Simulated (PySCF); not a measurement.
**C4H5FO: runs on many settings**

Which settings matter for C4H5FO (`COC1=C[C@@H]1F`), and how do bad ones show?

The runs use PySCF 2.14.0, with density-fitted response routines of our own; the level of theory stands in each step. All values are computed, except where a source is named. Atoms are numbered from 0 throughout.

## (1) The starting structure

11 atoms, charge 0, multiplicity 1; geometry from: GFN2-xTB.

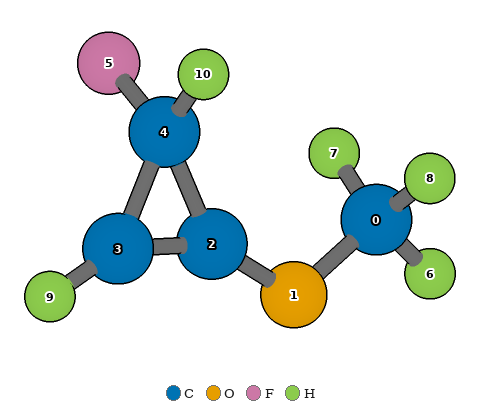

The starting geometry (carbon blue, oxygen amber, fluorine pink, hydrogen green), atoms numbered; sticks join atoms by distance.

## (2) Nuclear shieldings: HSE06/pcSseg-1

What the job is given:

```
{"job": {"kind": "nmr", "xc": "HSE06", "basis": "pcSseg-1", "pop": true, "scf": {"conv": 1e-11, "guess": "atom"}}, "charge": 0, "multiplicity": 1}
C     -1.768276     0.242932    -0.293564
O     -0.755510    -0.533533    -0.920940
C      0.453852    -0.401942    -0.420241
C      1.729501    -0.706222    -0.408210
C      1.267892     0.255829     0.622862
F      1.120826    -0.181936     1.940087
H     -2.709330    -0.082071    -0.731794
H     -1.782423     0.070575     0.785101
H     -1.618518     1.308654    -0.487727
H      2.543844    -1.279265    -0.770751
H      1.523568     1.309648     0.659213
```

Level: GIAO HSE06/pcSseg-1 NMR shielding, non-relativistic, gas phase.

On the command line:

```bash
$ OMP_NUM_THREADS=1 python probes_run.py task.json out
```

The driver reads the jobs from task.json and runs them one after another.

Output:

```text
final grid: 94504 points
cycle   1  E = -329.8229820802  dE =  1.673e+00  |g| = 9.420e-01  |ddm| = 3.271e+00
cycle   2  E = -329.8285568640  dE = -5.575e-03  |g| = 9.203e-01  |ddm| = 1.724e+00
cycle   3  E = -330.0258829326  dE = -1.973e-01  |g| = 7.951e-02  |ddm| = 1.041e+00
cycle   4  E = -330.0266776996  dE = -7.948e-04  |g| = 5.070e-02  |ddm| = 9.116e-02
cycle   5  E = -330.0272057850  dE = -5.281e-04  |g| = 6.680e-03  |ddm| = 3.903e-02
cycle   6  E = -330.0272114053  dE = -5.620e-06  |g| = 4.155e-03  |ddm| = 8.030e-03
cycle   7  E = -330.0272151650  dE = -3.760e-06  |g| = 8.195e-04  |ddm| = 3.778e-03
cycle   8  E = -330.0272157861  dE = -6.211e-07  |g| = 2.775e-04  |ddm| = 8.553e-04
cycle   9  E = -330.0272158026  dE = -1.647e-08  |g| = 6.073e-05  |ddm| = 2.762e-04
cycle  10  E = -330.0272158034  dE = -8.228e-10  |g| = 1.504e-05  |ddm| = 8.515e-05
cycle  11  E = -330.0272158034  dE = -2.649e-11  |g| = 7.481e-06  |ddm| = 1.487e-05
cycle  12  E = -330.0272158034  dE = -8.640e-12  |g| = 7.289e-07  |ddm| = 5.518e-06
converged SCF energy = -330.0272158034

GIAO shielding tensors (ppm)
atom      isotropic    diamagn.    paramagn.     s11        s22        s33       span
  0 C      125.177     245.511    -120.335     93.516     99.698    182.315     88.799
  1 O      240.610     393.714    -153.105    115.037    273.727    333.065    218.029
  2 C       33.184     252.270    -219.087    -76.163     65.187    110.527    186.690
  3 C      101.235     258.004    -156.769     25.344    100.948    177.414    152.070
  4 C      115.196     244.551    -129.356     61.878     74.819    208.891    147.013
  5 F      328.901     474.440    -145.539    232.664    315.606    438.433    205.770
  6 H       27.612      28.048      -0.437     23.908     25.870     33.057      9.149
  7 H       27.566      29.717      -2.150     24.153     26.344     32.202      8.049
  8 H       27.665      29.413      -1.748     24.641     25.351     33.003      8.362
  9 H       26.262      32.294      -6.033     23.707     24.988     30.090      6.383
 10 H       26.526      29.681      -3.155     21.570     25.930     32.077     10.507
```

It took 22 s on 1 thread of Arm Neoverse V1, shared host; peak memory 0.65 GiB.

The references, computed at this level on geometries of the same kind, shield at (ppm): 1H TMS 31.72, 13C TMS 186.2, 19F CFCl3 168.9, 17O H2O 335.7. Their shielding less the atom's gives the shift. The references are single molecules in the gas phase, so shifts against H2O, NH3, PH3, H3PO4 or CFCl3 are not on the usual liquid scales and can be off by tens of ppm. Atoms listed in one row are averaged.

| atoms | environment | σ (ppm) | δ (ppm) |
| --- | --- | --- | --- |
| C2 | alkene carbon bearing oxygen | 33.2 | 153.0 |
| C3 | β carbon of an enol-ether or enamine type C=C | 101.2 | 85.0 |
| C4 | three-membered-ring carbon bearing a halogen | 115.2 | 71.0 |
| C0 | methyl carbon bonded to O | 125.2 | 61.1 |
| H9 | hydrogen on a β carbon of an enol-ether or enamine type C=C | 26.26 | 5.46 |
| H10 | hydrogen on a three-membered-ring carbon bearing a halogen | 26.53 | 5.19 |
| H6, H7, H8 | hydrogen on a methyl carbon bonded to O | 27.61 | 4.10 |
| O1 | ether oxygen | 240.6 | 95.1 |
| F5 | fluorine on an sp3 carbon | 328.9 | -160.0 |

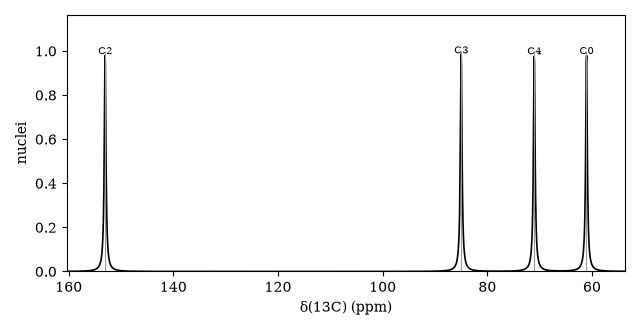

13C lines at the computed shifts, without couplings. Lines are broadened to a width of 0.37 ppm (Lorentzian).

The run also stored atomic charges by several schemes (e):

| atoms | Mulliken | IAO | Hirshfeld | ESP fit |
| --- | --- | --- | --- | --- |
| C0 | -0.03 | -0.20 | -0.02 | -0.09 |
| O1 | -0.44 | -0.29 | -0.09 | -0.26 |
| C2 | 0.21 | 0.20 | 0.07 | 0.25 |
| C3 | -0.14 | -0.24 | -0.09 | -0.42 |
| C4 | 0.19 | 0.12 | 0.02 | 0.23 |
| F5 | -0.34 | -0.35 | -0.16 | -0.28 |

IAO charges:

| atom | value (e) |
| --- | --- |
| C0 | -0.20 |
| O1 | -0.29 |
| C2 | 0.20 |
| C3 | -0.24 |
| C4 | 0.12 |
| F5 | -0.35 |
| H6 | 0.17 |
| H7 | 0.15 |
| H8 | 0.15 |
| H9 | 0.17 |
| H10 | 0.13 |

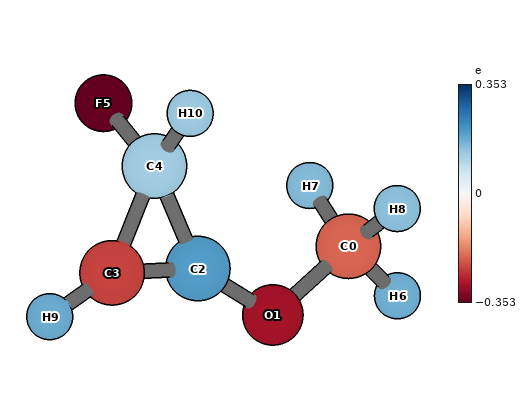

IAO charges, as colours on the atoms.

Mayer bond orders: C0–O1 0.88, O1–C2 1.09, C2–C3 1.60, C3–C4 0.94, C4–F5 0.88, C4–C2 1.00.

Ring of atoms C2, C3, C4: NICS(0) -32.4, NICS(1) -8.5, NICS(1)zz -14.6 ppm (means of both faces; NICS(1) differs between them: -6.6 and -10.5).

The two faces differ (NICS(1)zz -9.7 and -19.5 ppm, in the same order).

In rings of three or four atoms NICS is ruled by the nearby σ bonds, so it says little on aromaticity.

The fields below are evaluated on a grid from the run's orbitals.

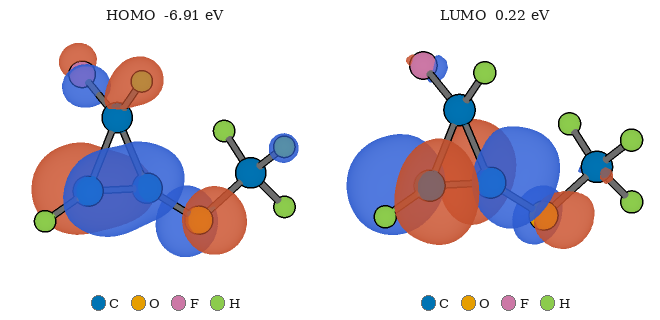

HSE06/pcSseg-1 orbitals near the gap, drawn at the value that encloses 70 % of each; the two colours are the two signs.

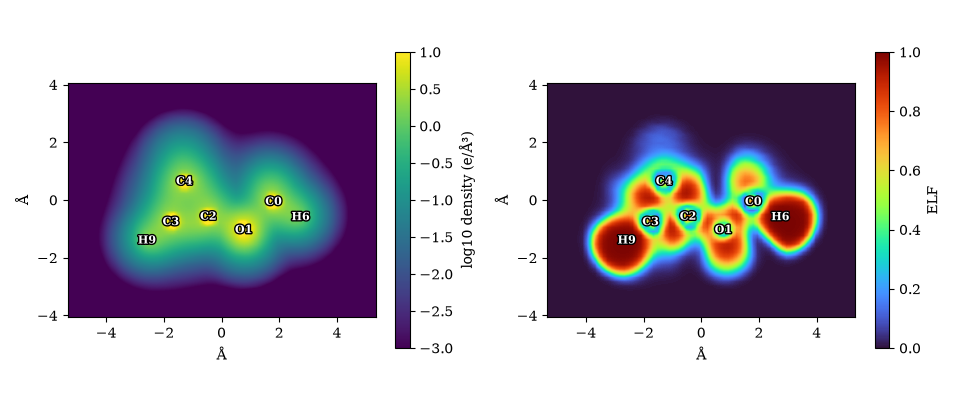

Density (left) and ELF (right) in a plane through or near 7 of the atoms.

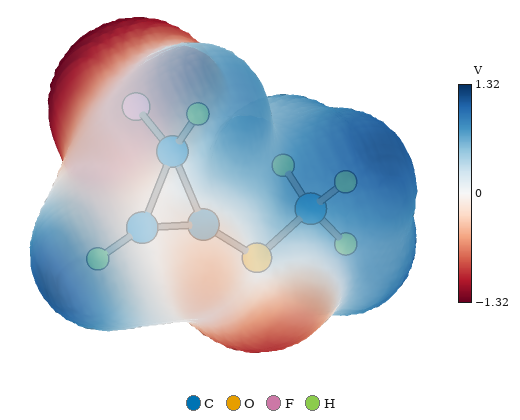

The potential that a unit positive charge feels on the 0.002 e/bohr³ surface, from -1.32 V near F5 to 1.14 V near H6.

## (3) Spin-spin couplings: PBE0/IGLO-II

The job, as its differences from that of step 2:

```diff
@@ -1,2 +1,2 @@
-{"job": {"kind": "nmr", "xc": "HSE06", "basis": "pcSseg-1", "pop": true, "scf": {"conv": 1e-11, "guess": "atom"}}, "charge": 0, "multiplicity": 1}
+{"job": {"kind": "j", "xc": "PBE0", "basis": "IGLO-II", "scf": {"aux": "def2-qzvpp-jkfit"}, "grid": 3}, "charge": 0, "multiplicity": 1}
 C     -1.768276     0.242932    -0.293564
```

Method: PBE0/IGLO-II indirect spin-spin coupling, non-relativistic, gas phase.

Output:

```text
final grid: 133856 points
cycle   1  E = -330.0506699529  dE =  1.025e+00  |g| = 6.474e-01  |ddm| = 2.609e+00
cycle   2  E = -329.9815819583  dE =  6.909e-02  |g| = 9.504e-01  |ddm| = 1.007e+00
cycle   3  E = -330.1180616553  dE = -1.365e-01  |g| = 8.817e-02  |ddm| = 6.291e-01
cycle   4  E = -330.1191500896  dE = -1.088e-03  |g| = 4.605e-02  |ddm| = 8.212e-02
cycle   5  E = -330.1195780285  dE = -4.279e-04  |g| = 1.749e-02  |ddm| = 4.065e-02
cycle   6  E = -330.1196479191  dE = -6.989e-05  |g| = 3.449e-03  |ddm| = 1.570e-02
cycle   7  E = -330.1196503267  dE = -2.408e-06  |g| = 9.695e-04  |ddm| = 2.999e-03
cycle   8  E = -330.1196504939  dE = -1.673e-07  |g| = 2.784e-04  |ddm| = 8.755e-04
cycle   9  E = -330.1196505071  dE = -1.313e-08  |g| = 6.535e-05  |ddm| = 2.193e-04
cycle  10  E = -330.1196505078  dE = -7.723e-10  |g| = 2.032e-05  |ddm| = 5.322e-05
converged SCF energy = -330.1196505078

Indirect spin-spin couplings (Hz)
  i      j    bonds     total        FC       PSO       DSO        SD
  0 C    1 O    1     23.165    24.892    -1.617    -0.111         -
  0 C    2 C    2     -2.981    -2.722    -0.234    -0.025         -
  0 C    3 C    3      4.579     4.629     0.060    -0.110         -
  0 C    4 C    3      4.743     4.807    -0.071     0.007         -
  0 C    5 F    4      0.209     0.084     0.295    -0.042    -0.128
  0 C    6 H    1    135.079   134.429    -0.075     0.725         -
  0 C    7 H    1    133.469   132.809    -0.128     0.787         -
  0 C    8 H    1    132.410   131.708    -0.067     0.768         -
  0 C    9 H    4      1.330     1.367     0.373    -0.410         -
  1 O    2 C    1     39.296    34.019     5.432    -0.155         -
  1 O    3 C    2     -4.099    -6.435     2.276     0.059         -
  1 O    4 C    2      2.962     2.521     0.406     0.034         -
  1 O    5 F    3     -3.124    -0.914    -2.052     0.116    -0.274
  1 O    6 H    2    -12.845   -12.197    -0.708     0.060         -
  1 O    7 H    2     -1.346    -0.777    -0.702     0.133         -
  1 O    8 H    2     -2.058    -1.517    -0.674     0.133         -
  1 O    9 H    3      2.948     2.415     0.319     0.214         -
  1 O   10 H    3     -1.291    -1.351    -0.122     0.182         -
  2 C    3 C    1     67.434    71.150    -3.976     0.260         -
  2 C    4 C    1     10.234    11.865    -1.931     0.300         -
  2 C    5 F    2     11.180    11.702    -1.376    -0.030     0.884
  2 C    6 H    3     13.131    13.247     0.454    -0.570         -
  2 C    7 H    3      2.929     3.013    -0.195     0.111         -
  2 C    8 H    3      0.862     0.993    -0.125    -0.006         -
  2 C    9 H    2     -1.627    -1.683     0.754    -0.698         -
  2 C   10 H    2     -3.293    -3.116     0.065    -0.242         -
  3 C    4 C    1     16.609    17.925    -1.539     0.223         -
  3 C    5 F    2     26.718    21.468     3.125    -0.182     2.307
  3 C    6 H    4      1.004     1.016     0.423    -0.435         -
  3 C    9 H    1    214.994   215.065    -0.941     0.870         -
  3 C   10 H    2     -0.439    -0.265     0.225    -0.399         -
  4 C    5 F    1   -322.324  -353.845    15.703     0.833    14.986
  4 C    7 H    4     -0.289    -0.261    -0.211     0.182         -
  4 C    8 H    4     -0.199    -0.154    -0.159     0.115         -
  4 C    9 H    2     -0.678    -0.585     0.451    -0.545         -
  4 C   10 H    1    205.385   205.007    -0.860     1.238         -
  5 F    6 H    5     -0.279    -0.247     0.861    -0.962     0.069
  5 F    7 H    5      1.197     1.494    -1.075     0.828    -0.049
  5 F    8 H    5      0.419     0.364     0.542    -0.412    -0.075
  5 F    9 H    3     -6.442    -7.420     2.176    -1.355     0.157
  5 F   10 H    2    108.882   106.762     6.345    -1.091    -3.134
  6 H    7 H    2    -12.691   -12.515     2.415    -2.591         -
  6 H    8 H    2    -12.212   -12.035     2.462    -2.638         -
  6 H   10 H    5     -0.203    -0.078     1.145    -1.271         -
  7 H    8 H    2    -10.636   -10.512     2.274    -2.397         -
  7 H    9 H    5     -0.434    -0.271     1.203    -1.366         -
  7 H   10 H    5     -0.186    -0.111     0.119    -0.194         -
  8 H    9 H    5     -0.517    -0.367     1.188    -1.338         -
  9 H   10 H    3     -1.967    -1.766     1.862    -2.062         -
```

Run time: 17 s. Hardware: 1 thread of Arm Neoverse V1, shared host; peak memory 0.71 GiB.

Beyond four bonds or across contacts, the largest of 1 Hz or more: F5–H7 1.2 Hz.

A choice of the couplings up to four bonds, sorted by the number of bonds, with means over like pairs; isotopes 13C, 19F, 1H, 17O:

| pair | bonds | J (Hz) | Fermi contact (Hz) | dihedral (°) |
| --- | --- | --- | --- | --- |
| C4–F5 | 1 | -322.3 | -353.8 | – |
| C3–H9 | 1 | 215.0 | 215.1 | – |
| C4–H10 | 1 | 205.4 | 205.0 | – |
| C0–H6 | 1 | 133.7 | 133.0 | – |
| C2–C3 | 1 | 67.4 | 71.2 | – |
| O1–C2 | 1 | 39.3 | 34.0 | – |
| C0–O1 | 1 | 23.2 | 24.9 | – |
| C3–C4 | 1 | 16.6 | 17.9 | – |
| C2–C4 | 1 | 10.2 | 11.9 | – |
| F5–H10 | 2 | 108.9 | 106.8 | – |
| C3–F5 | 2 | 26.7 | 21.5 | – |
| H6–H7 | 2 | -11.8 | -11.7 | – |
| C2–F5 | 2 | 11.2 | 11.7 | – |
| O1–H6 | 2 | -5.4 | -4.8 | – |
| O1–C3 | 2 | -4.1 | -6.4 | – |
| C2–H10 | 2 | -3.3 | -3.1 | – |
| C0–C2 | 2 | -3.0 | -2.7 | – |
| O1–C4 | 2 | 3.0 | 2.5 | – |
| F5–H9 | 3 | -6.4 | -7.4 | -70 |
| C2–H6 | 3 | 5.6 | 5.8 | – |
| C0–C4 | 3 | 4.7 | 4.8 | 1 |
| C0–C3 | 3 | 4.6 | 4.6 | 180 |
| O1–F5 | 3 | -3.1 | -0.9 | 72 |
| O1–H9 | 3 | 2.9 | 2.4 | -5 |
| H9–H10 | 3 | -2.0 | -1.8 | 74 |
| O1–H10 | 3 | -1.3 | -1.4 | -71 |
| C0–H9 | 4 | 1.3 | 1.4 | – |

Means hide unlike values in this fixed geometry: O1–H6 from -12.8 to -1.3 Hz; C2–H6 from 0.9 to 13.1 Hz. They hold only if the pairs exchange fast.

The spin-dipole term was solved for some atoms only; pairs without it lack that part.

The response was solved for the nuclei of C, F, H alone, so couplings that need other nuclei can be missing.

Quadrupole couplings from the field gradients of the same density:

| atom | isotope | eQq/h (MHz) | η |
| --- | --- | --- | --- |
| O1 | 17O | -11.1 | 0.66 |

Shifts (HSE06/pcSseg-1, unscaled) and these couplings together give the proton spectrum at 500 MHz below.

1H NMR δ 5.46 (dd, J = 6.4, 2.0 Hz, 1H), 5.19 (dd, J = 108.9, 2.0 Hz, 1H), 4.10 (s, 3H).

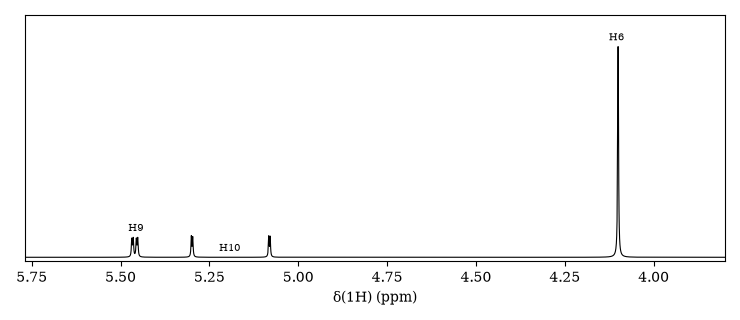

Simulated proton spectrum at 500 MHz, by exact diagonalisation of each spin system; lines 1.2 Hz wide, exchangeable protons uncoupled.

## (4) Shielding tensors: WP04/pcSseg-0

The job, as its differences from that of step 3:

```diff
@@ -1,2 +1,2 @@
-{"job": {"kind": "j", "xc": "PBE0", "basis": "IGLO-II", "scf": {"aux": "def2-qzvpp-jkfit"}, "grid": 3}, "charge": 0, "multiplicity": 1}
+{"job": {"kind": "nmr", "xc": "WP04", "basis": "pcSseg-0", "pop": false, "scf": {"aux": "def2-qzvpp-jkfit", "level_shift": 0.1}}, "charge": 0, "multiplicity": 1}
 C     -1.768276     0.242932    -0.293564
```

Method: GIAO WP04/pcSseg-0 NMR shielding, non-relativistic, gas phase.

Output:

```text
final grid: 94504 points
cycle   1  E = -336.4593047911  dE =  9.510e-01  |g| = 9.046e-01  |ddm| = 3.390e+00
cycle   2  E = -336.3231241278  dE =  1.362e-01  |g| = 1.311e+00  |ddm| = 2.002e+00
cycle   3  E = -336.5950228841  dE = -2.719e-01  |g| = 1.275e-01  |ddm| = 1.036e+00
cycle   4  E = -336.5979364515  dE = -2.914e-03  |g| = 4.949e-02  |ddm| = 1.650e-01
cycle   5  E = -336.5984694477  dE = -5.330e-04  |g| = 1.137e-02  |ddm| = 5.688e-02
cycle   6  E = -336.5984995634  dE = -3.012e-05  |g| = 3.003e-03  |ddm| = 1.182e-02
cycle   7  E = -336.5985011488  dE = -1.585e-06  |g| = 1.076e-03  |ddm| = 4.227e-03
cycle   8  E = -336.5985013621  dE = -2.133e-07  |g| = 1.142e-04  |ddm| = 9.877e-04
cycle   9  E = -336.5985013657  dE = -3.690e-09  |g| = 6.791e-05  |ddm| = 2.273e-04
cycle  10  E = -336.5985013668  dE = -1.020e-09  |g| = 1.497e-05  |ddm| = 7.112e-05
cycle  11  E = -336.5985013668  dE = -6.264e-11  |g| = 4.938e-06  |ddm| = 2.687e-05
level shift removed, Fock matrix diagonalised once more
converged SCF energy = -336.5985013668

GIAO shielding tensors (ppm)
atom      isotropic    diamagn.    paramagn.     s11        s22        s33       span
  0 C      119.397     248.705    -129.308     88.032     91.567    178.591     90.559
  1 O      226.840     402.526    -175.686     98.520    253.317    328.685    230.165
  2 C       29.854     256.638    -226.784    -82.061     58.518    113.104    195.165
  3 C       92.985     267.641    -174.656     12.238     91.293    175.424    163.186
  4 C      106.993     251.773    -144.780     53.615     62.140    205.224    151.609
  5 F      348.091     474.229    -126.139    293.057    315.263    435.952    142.895
  6 H       28.910      28.362       0.548     24.970     27.312     34.448      9.478
  7 H       29.128      29.857      -0.729     25.706     27.845     33.834      8.128
  8 H       29.252      29.734      -0.482     26.329     26.928     34.500      8.171
  9 H       28.248      30.813      -2.565     25.413     27.421     31.909      6.496
 10 H       28.325      29.465      -1.140     24.004     27.369     33.602      9.598
```

Run time: 3.9 s. Hardware: 1 thread of Arm Neoverse V1, shared host.

This run: δ C2 155.4, C3 92.2, C4 78.2, C0 65.8, H9 5.23, H10 5.15 ppm.

## (5) TDDFT and polarisability: PBE0/6-31G-J

The job, as its differences from that of step 4:

```diff
@@ -1,2 +1,2 @@
-{"job": {"kind": "nmr", "xc": "WP04", "basis": "pcSseg-0", "pop": false, "scf": {"aux": "def2-qzvpp-jkfit", "level_shift": 0.1}}, "charge": 0, "multiplicity": 1}
+{"job": {"kind": "uv", "xc": "PBE0", "basis": "6-31G-J", "nstates": 12, "ntriplets": 5, "tda": false, "scf": {"conv": 0.001, "max_cycle": 70}}, "charge": 0, "multiplicity": 1}
 C     -1.768276     0.242932    -0.293564
```

Level: PBE0/6-31G-J.

Output:

```text
KeyError: 'Element f (Z=9) not found in basis 6-31G-J version 0'
```

Wall time 0.02 s (1 thread of Arm Neoverse V1, shared host).

**What went wrong.** The basis 6-31G-J has no functions for an element of the molecule, so the input was refused before any integral. Cure: choose a basis that covers all elements.

(Part 1 of 2 ends here.)
